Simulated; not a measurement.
# SnO2 (Cassiterite, P4_2/mnm): zone-centre modes under pressure, part 2 of 3

Aim: how do the optical modes of SnO2 (Cassiterite, P4_2/mnm) move with volume?

DFT LDA, scalar-relativistic, plane waves, PAW; PAW set soft_1.

So far. Step 3 (Tight relaxation): The largest force component left is 0.037 meV/Å and the pressure is 0.000 GPa, within the tolerances set. The cell now holds 11.84 Å³/atom.

## (4) Zone-centre response at rest

The modes at rest are the reference of the series, and the response to a field gives the dielectric tensor and the Born charges.

The input, input.yaml:

```yaml
crystal:
  lattice:
    - [4.7201877157, 0.0, 0.0]
    - [0.0, 4.7201877157, 0.0]
    - [0.0, 0.0, 3.1887662489]
  atoms:
    - { symbol: O, position: [0.3060749334, 0.3060749334, 0.0] }
    - { symbol: O, position: [0.1939250666, 0.8060749334, 0.5] }
    - { symbol: O, position: [0.6939250666, 0.6939250666, 0.0] }
    - { symbol: O, position: [0.8060749334, 0.1939250666, 0.5] }
    - { symbol: Sn, position: [0.0, 0.0, 0.0] }
    - { symbol: Sn, position: [0.5, 0.5, 0.5] }
kpoints:
  mp_grid: { grid: [12, 12, 12] }
hamiltonian:
  xc: lda
  pseudopotentials: { kind: paw, paw: { folder: soft_1 }, xc_functional: pbe }
scf:
  occupations: { method: fixed }
output:
  eigenvalues: true
phonons:
  method: dfpt
  dielectric: true
  rigid_motions: translations
  raman: true
```

Started as:

```bash
> dft run input.yaml --threads 8 --pin off --max-ram 16384MiB --backend cpu --events-out ev --progress --plain --runs-dir out
```

Numbers of over 12 decimals in the logs are rounded to 6 here.

What it wrote:

```text
[...]
Crystal: 6 atoms, lattice volume = 71.046 Å³
Basis set: ecut = 420 eV, 1411 PW (Γ), exchange–correlation on 64×64×48 points (8 copies of the dense FFT grid, shifted against one another)
Bands: 32, of which v1, the nominal top of the filled ones, is band 26 counted from 1 (25 counted from 0)
Symmetry: 16 space group operations
k-points: 868 of 1728 (irreducible under 1 space group operation, time reversal used)
[...]
SCF iter   1: F=—  HF=-13981.270462 eV  |F-HF|=—  |Δ(HF+E_count)|=         —  Δρ=6.98e-2  dr2=2.63e0  ethr=3.10e-3  ⟨swp⟩=4.1  Hψ=106196  notcnv=0  defer=3458
[...]
SCF iter   9: F=-13980.541805 eV  HF=-13980.541805 eV  |F-HF|=2.36e-11  |Δ(HF+E_count)|=  3.20e-10  Δρ=3.32e-7  dr2=6.33e-11  ethr=1.00e-12  ⟨swp⟩=12.8  Hψ=205878  notcnv=0
SCF 1 converged in 9 iterations: F = -13980.541805 eV  dr2 = 6.33e-11
[...]
DFPT response loops at Γ: preconditioner auto → Resta (q_TF=auto, 2.590 Å⁻¹)  ε∞=7.1 (no band partly filled); β = 1.00, the filter's whole step (`scf.mixing.beta` (0.50) is not read by the response loops at its default; to damp them type it under 1.00, their step now; it binds the ground state too); Broyden in place of MSR1
── the response to a field inside a basis, on 12×12×12 k-points: an SCF that follows is theirs, and a resumed run solves both again ──
Bands: 27, of which v1, the nominal top of the filled ones, is band 26 counted from 1 (25 counted from 0)
k-points: 126
[...]
Eigensolver: Dense (126 Hₖ)
SCF iter   1: F=—  HF=-13980.443786 eV  |F-HF|=—  |Δ(HF+E_count)|=         —  Δρ=4.38e-4  dr2=3.47e-5  ethr=1.00e-1
[...]
SCF iter   7: F=-13980.443780 eV  HF=-13980.443780 eV  |F-HF|=3.64e-12  |Δ(HF+E_count)|=  7.28e-12  Δρ=8.47e-8  dr2=4.42e-12  ethr=1.00e-12
SCF 1 converged in 7 iterations: F = -13980.443780 eV  dr2 = 4.42e-12
[...]
SCF converged after 9 iterations
Free energy (F): -13980.541805 eV
[...]
Internal energy: -13980.541805 eV  (E = F + TS)
E sigma→0 (E₀):  -13980.541805 eV
Fermi energy:    9.303262 eV
[...]
--- Band table (eV; the first three rows and the last of 868) ---
  k-point 0: bands = [... 22 lower, 8.0374, 8.5020, 8.5020, 9.3033, 10.4874, 15.2735, 15.4131, 15.4131, ... 2 higher]
  k-point 1: bands = [... 22 lower, 7.7446, 8.5340, 8.5340, 9.2419, 10.9741, 15.4288, 15.7205, 15.7205, ... 2 higher]
  k-point 2: bands = [... 22 lower, 7.1315, 8.5216, 8.5216, 9.0627, 11.9745, 15.7825, 16.5050, 16.5050, ... 2 higher]
  k-point 867: bands = [... 22 lower, 8.3184, 8.3184, 8.4583, 8.4583, 14.0331, 14.0331, 17.9766, 17.9766, ... 2 higher]
--- Phonons (Γ-DFPT): 4 representative perturbations + reference, on 868 of 1728 k-points (Σ response iterations 13) ---
  k mesh reduced under 1 symmetry operation, with k and −k counted as one. Each operation leaves every solved perturbation unchanged. A smaller set is not considered because the run solves the response to a homogeneous field
  ASR residual: 1.608e-4 → 0.000e0 eV/Å²; symmetrization residual: 2.770e-6 eV/Å²
  ASR residual per site (eV/Å²): 1.61e-4 1.61e-4 1.61e-4 1.61e-4 5.42e-5 5.42e-5
  Γ frequencies (cm⁻¹): 0.00 0.00 0.00 104.01 146.34 224.10 224.10 280.23 280.23 348.93 459.09 465.72 465.72 558.20 595.36 595.36 625.57 754.49
  ε∞ (high-frequency dielectric tensor):
        4.425422     0.000000     0.000000
        0.000000     4.425422     0.000000
        0.000000     0.000000     4.763150
  ε⁰ (static dielectric tensor: ions relaxed, cell fixed):
       13.006674    -0.000000     0.000000
       -0.000000    13.006674    -0.000000
        0.000000    -0.000000    10.115697
  ε⁰ − ε∞ (ionic part):
        8.581252    -0.000000     0.000000
       -0.000000     8.581252    -0.000000
        0.000000    -0.000000     5.352547
  softest optical mode at Γ: 104.01 cm⁻¹; the repairs (sum rule, projections) moved no ω² at Γ by more than (1.94 cm⁻¹)²
  Born effective charges Z* (e; rows j = field, columns β = displacement):
    site 0:
        -2.05927   -0.73030    0.00000
        -0.73030   -2.05927    0.00000
         0.00000    0.00000   -2.26533
    site 1:
        -2.05927    0.73030    0.00000
         0.73030   -2.05927    0.00000
         0.00000    0.00000   -2.26533
    site 2:
        -2.05927   -0.73030    0.00000
        -0.73030   -2.05927    0.00000
         0.00000    0.00000   -2.26533
    site 3:
        -2.05927    0.73030    0.00000
         0.73030   -2.05927    0.00000
         0.00000    0.00000   -2.26533
    site 4:
         4.11853    0.45285    0.00000
         0.45285    4.11853    0.00000
         0.00000    0.00000    4.53065
    site 5:
         4.11853   -0.45285    0.00000
        -0.45285    4.11853    0.00000
         0.00000    0.00000    4.53065
  Z* charge neutrality: 9.637e-3 e pre-enforcement
  solved inside a basis spanned on kpoints, on 12×12×12 k-points transformed towards the longest dipole: ε∞ is read to err by 1.9e-2, Z* by 1.9e-2 e (field_mesh: kpoints solves on kpoints); Z* is corrected for what the basis lacks
  Raman tensors (in the event stream and the table raman_tensors.tsv): an entry may err by 5.1e-3 Å², one of the second-order susceptibility by 1.2e-18 pm/V (basis, points and sum rule); their sum over the sites missed zero by 4.441e-16 Å² ahead of its enforcement
  optical modes at Γ without the LO–TO term, one row a degenerate level:
      ω (cm⁻¹)  modes    IR ((D/Å)²/amu)  static Raman (Å⁴/amu)  depolarisation
        104.01      1             0.0000                 0.0181           0.750
        146.34      1             0.0000                 0.0000               —
        224.10      2            19.4455                 0.0000               —
        280.23      2             4.6730                 0.0000               —
        348.93      1             0.0000                 0.0000               —
        459.09      1            37.5786                 0.0000               —
        465.72      2             0.0000                 2.5284           0.750
        558.20      1             0.0000                 0.0000               —
        595.36      2            44.2995                 0.0000               —
        625.57      1             0.0000                45.7932           0.027
        754.49      1             0.0000                12.9497           0.750
  optical modes at Γ + LO–TO along q̂ = [1.0000, 0.0000, 0.0000]:
      ω (cm⁻¹)  modes    IR ((D/Å)²/amu)  static Raman (Å⁴/amu)  depolarisation
        104.01      1             0.0000                 0.0181           0.750
        146.34      1             0.0000                 0.0000               —
        224.10      1             9.7228                 0.0000               —
        264.32      1             0.3839                 0.0000               —
        280.23      1             2.3365                 0.0000               —
        331.35      1             3.9509                 0.0000               —
        348.93      1             0.0000                 0.0000               —
        459.09      1            37.5786                 0.0000               —
        465.72      2             0.0000                 2.5284           0.750
        558.20      1             0.0000                 0.0000               —
        595.36      1            22.1498                 0.0000               —
        625.57      1             0.0000                45.7932           0.027
        731.85      1            29.8742                 0.0000               —
        754.49      1             0.0000                12.9497           0.750
  optical modes at Γ + LO–TO along q̂ = [0.0000, 1.0000, 0.0000]:
      ω (cm⁻¹)  modes    IR ((D/Å)²/amu)  static Raman (Å⁴/amu)  depolarisation
        104.01      1             0.0000                 0.0181           0.750
        146.34      1             0.0000                 0.0000               —
        224.10      1             9.7228                 0.0000               —
        264.32      1             0.3839                 0.0000               —
        280.23      1             2.3365                 0.0000               —
        331.35      1             3.9509                 0.0000               —
        348.93      1             0.0000                 0.0000               —
        459.09      1            37.5786                 0.0000               —
        465.72      2             0.0000                 2.5284           0.750
        558.20      1             0.0000                 0.0000               —
        595.36      1            22.1498                 0.0000               —
        625.57      1             0.0000                45.7932           0.027
        731.85      1            29.8742                 0.0000               —
        754.49      1             0.0000                12.9497           0.750
  optical modes at Γ + LO–TO along q̂ = [0.0000, 0.0000, 1.0000]:
      ω (cm⁻¹)  modes    IR ((D/Å)²/amu)  static Raman (Å⁴/amu)  depolarisation
        104.01      1             0.0000                 0.0181           0.750
        146.34      1             0.0000                 0.0000               —
        224.10      2            19.4455                 0.0000               —
        280.23      2             4.6730                 0.0000               —
        348.93      1             0.0000                 0.0000               —
        465.72      2             0.0000                 2.5284           0.750
        558.20      1             0.0000                 0.0000               —
        595.36      2            44.2995                 0.0000               —
        625.57      1             0.0000                45.7932           0.027
        669.04      1            37.5786                 0.0000               —
        754.49      1             0.0000                12.9497           0.750
```

The job ended after 7.1 min (8 threads of Arm Neoverse V2, shared host; peak memory 7.5 GiB).

Numbers from this step:

| Item | Value |
| --- | --- |
| sum-rule residual before enforcement | 1.61e-4 eV/Å² |
| miss of the charge sum rule | 0.009637 e |
| estimated error of the dielectric tensor | 0.01870 |
| estimated error of the Born charges | 0.01856 e |
| point group | 4/mmm |
| highest optical mode at the zone centre (no LO-TO term) | 754.5 cm⁻¹ |
| lowest optical zone-centre mode | 104.0 cm⁻¹ |
| mean high-frequency dielectric constant | 4.538 |
| largest Born charge (third of the trace) | 4.256 e |
| mean static dielectric constant | 12.04 |
| top of the zone-centre spectrum with the field | 754.5 cm⁻¹ |

Without the LO-TO term. Patterns of degenerate modes are one choice out of their space. Modes at Γ, with each element's share of the kinetic energy:

```tsv
mode	frequency (cm⁻¹)	symmetry	O %	Sn %
1	0.0	acoustic	21	79
2	0.0	acoustic	21	79
3	0.0	acoustic	21	79
4	104.0	B1g	100	0
5	146.3	B1u	8	92
6	224.1	Eu	79	21
7	224.1	Eu	79	21
8	280.2	Eu	8	92
9	280.2	Eu	8	92
10	348.9	A2g	100	0
11	459.1	A2u	79	21
12	465.7	Eg	100	0
13	465.7	Eg	100	0
14	558.2	B1u	92	8
15	595.4	Eu	92	8
16	595.4	Eu	92	8
17	625.6	A1g	100	0
18	754.5	B2g	100	0
```

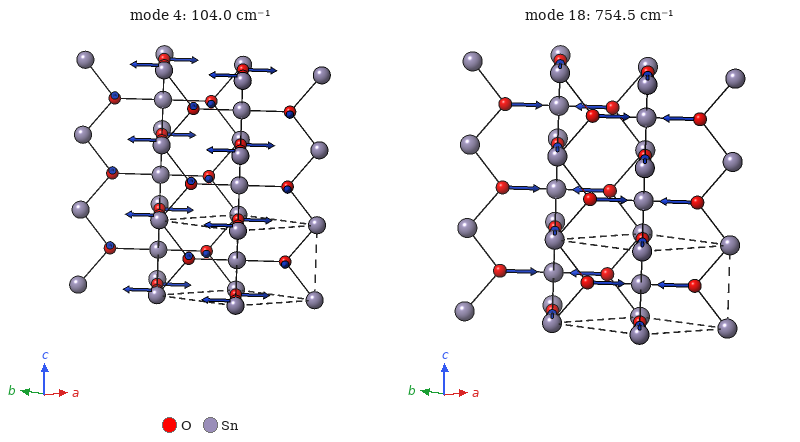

Displacement patterns of modes 4 and 18 at Γ; arrows are exaggerated. 1×2×3 cells are drawn. Some periodic images of atoms are drawn too.

Optical modes at the zone centre, without and with the macroscopic field of the longitudinal modes; each column is sorted by frequency, so a row need not hold one and the same mode. Modes with and without the field, by row:

```tsv
rank among optical modes	no field (cm⁻¹)	q along (1, 0, 0) (cm⁻¹)	q along (0, 0, 1) (cm⁻¹)
1	104	104	104
2	146.3	146.3	146.3
3	224.1	224.1	224.1
4	224.1	264.3	224.1
5	280.2	280.2	280.2
6	280.2	331.4	280.2
7	348.9	348.9	348.9
8	459.1	459.1	465.7
9	465.7	465.7	465.7
10	465.7	465.7	558.2
11	558.2	558.2	595.4
12	595.4	595.4	595.4
13	595.4	625.6	625.6
14	625.6	731.9	669
15	754.5	754.5	754.5
```

Born charge (rows field, columns displacement) (e), principal values of the symmetric part by kind of site:

```tsv
atom	atoms with these values	low	middle	high	mean
O1	4	-2.79	-2.27	-1.33	-2.13
Sn5	2	3.67	4.53	4.57	4.26
```

In full for O1:

```
-2.06 -0.73  0.00
-0.73 -2.06  0.00
 0.00  0.00 -2.27
```

High-frequency dielectric tensor:

```
4.43 0.00 0.00
0.00 4.43 0.00
0.00 0.00 4.76
```

Static dielectric tensor (ions relaxed, fixed cell):

```
13.01  0.00  0.00
 0.00 13.01  0.00
 0.00  0.00 10.12
```

Transverse modes. Infrared lines, with heights relative to the strongest:

```tsv
position (cm⁻¹)	label	relative intensity
104	B1g	0.0
146	B1u	0.0
224	Eu	44
280	Eu	11
349	A2g	0.0
459	A2u	85
466	Eg	0.0
558	B1u	0.0
595	Eu	100
626	A1g	0.0
754	B2g	0.0
```

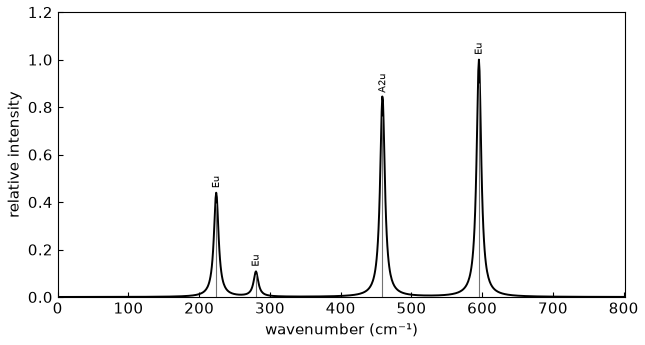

The infrared spectrum, broadened with Lorentzians of width 8 cm⁻¹; bars mark the lines.

Activity x (w_L - w)^4 (n + 1)/w, 532 nm, 300 K; the tensors are static ones, while 532 nm light lies above the computed direct gap, where resonance would change the heights; modes without the macroscopic field alone. Lines of the Raman spectrum (strongest = 100):

```tsv
position (cm⁻¹)	label	relative intensity
104	B1g	0.7
146	B1u	0.0
224	Eu	0.0
280	Eu	0.0
349	A2g	0.0
459	A2u	0.0
466	Eg	8.2
558	B1u	0.0
595	Eu	0.0
626	A1g	100
754	B2g	22
```

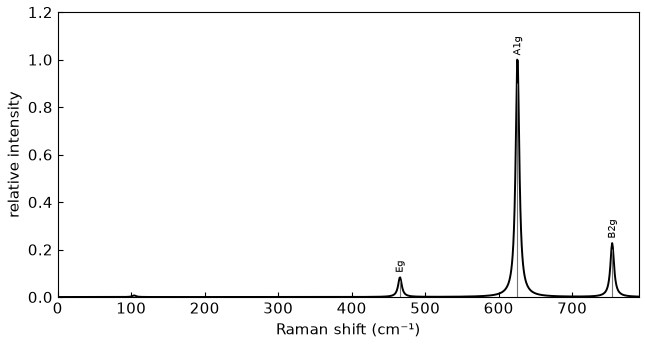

The Raman spectrum, broadened with Lorentzians of width 6 cm⁻¹; bars mark the lines.

Before it was imposed, the acoustic sum rule was missed by 1.6e-4 eV/Å² and the charge sum rule by 0.0096 e. Small misses are needed for a sound result but don't prove that mesh and cutoff are converged. The lowest optical mode is real, 104 cm⁻¹.

## (5) Relaxation of a member: 1.06 times the volume at rest

The cell is set to 1.06 times the volume at rest, and shape and atoms relax at that volume.

The input, input.yaml:

```yaml
crystal:
  lattice:
    - [4.8286495771, 0.0, 0.0]
    - [0.0, 4.8286495771, 0.0]
    - [0.0, 0.0, 3.2299493521]
  atoms:
    - { symbol: O, position: [0.306877035, 0.306877035, 0.0] }
    - { symbol: O, position: [0.193122965, 0.806877035, 0.5] }
    - { symbol: O, position: [0.693122965, 0.693122965, 0.0] }
    - { symbol: O, position: [0.806877035, 0.193122965, 0.5] }
    - { symbol: Sn, position: [0.0, 0.0, 0.0] }
    - { symbol: Sn, position: [0.5, 0.5, 0.5] }
kpoints:
  mp_grid: { grid: [12, 12, 12] }
hamiltonian:
  xc: lda
  pseudopotentials: { kind: paw, paw: { folder: soft_1 }, xc_functional: pbe }
scf:
  occupations: { method: gaussian, width: 0.02 }
output:
  forces: true
  stress: true
  eigenvalues: true
relax:
  adjacent_minimum: "off"
  f_tol: 0.001
  max_steps: 60
  cell: { stress_tol: 0.01, fix: [volume] }
```

What it wrote:

```text
[...]
Crystal: 6 atoms, lattice volume = 75.309 Å³
Basis set: ecut = 420 eV, 1479 PW (Γ)
Bands: 32, of which v1, the nominal top of the filled ones, is band 26 counted from 1 (25 counted from 0)
Symmetry: 16 space group operations
[...]
k-points: 196 of 1728
[...]
cell:  # Å, volume = 75.3090 Å³
    - [4.837376, 0, 0.0]
    - [0, 4.837376, 0.0]
    - [0.0, 0.0, 3.218306]
  atoms:
    - { symbol: O, position: [0.307407, 0.307407, 0.0] }
    - { symbol: O, position: [0.192593, 0.807407, 0.5] }
    - { symbol: O, position: [0.692593, 0.692593, 0.0] }
    - { symbol: O, position: [0.807407, 0.192593, 0.5] }
    - { symbol: Sn, position: [0, 0, 0.0] }
    - { symbol: Sn, position: [0.500000, 0.500000, 0.5] }
[key lines of the parts left out:]
SCF converged after 5 iterations
Free energy (F): -13980.398336 eV
Fermi energy:    8.734044 eV
P = ⅓ Tr σ = -10.1139 GPa (-101.139 kbar)
```

It took 21 s on 8 threads; peak memory 0.69 GiB.

The steps of the relaxation:

```tsv
step	energy less that of the first step (eV)	largest force component (eV/Å)	pressure (GPa)	volume (Å³)
1	0.0000	0.0505	-10.45	75.31
2	-0.0009	0.0407	-10.30	75.31
3	-0.0013	0.0164	-10.10	75.31
4	-0.0014	0.0003	-10.13	75.31
5	-0.0014	0.0001	-10.13	75.31
6*	-0.0015	0.0000	-10.13	75.31
7	-0.0015	0.0000	-10.11	75.31
8*	-0.0015	0.0000	-10.11	75.31
```

Relaxation steps marked * repeat the geometry before them on a plane-wave basis chosen anew for their cell, so energy and pressure can jump there.

Forces are held to the 16 operations that the run works with; a distortion that breaks them can't arise in this run.

```tsv
conventional cell, symmetrised	before	after	change
a (Å)	4.829	4.837	+0.2 %
b (Å)	4.829	4.837	+0.2 %
c (Å)	3.230	3.218	-0.4 %
volume (Å³/atom)	12.55	12.55	+0.0 %
```

Numbers from this step:

* pressure: -10.11 GPa
* gap on the k-mesh: 0.6100 eV
* volume per atom: 12.55 Å³

The largest force component left is 0.0055 meV/Å, at a pressure of -10.11 GPa.

[end of part 2 of 3]

[Logs are printed without paths, hosts, clocks, repeated set-up lines and the standing remarks that a program may print on its own settings, such as how far it seeks lower states.]

[Hosts, paths, dates, database ids (printed as entryN), source tags and the programs' standing remarks are cut or masked in the printed files.]
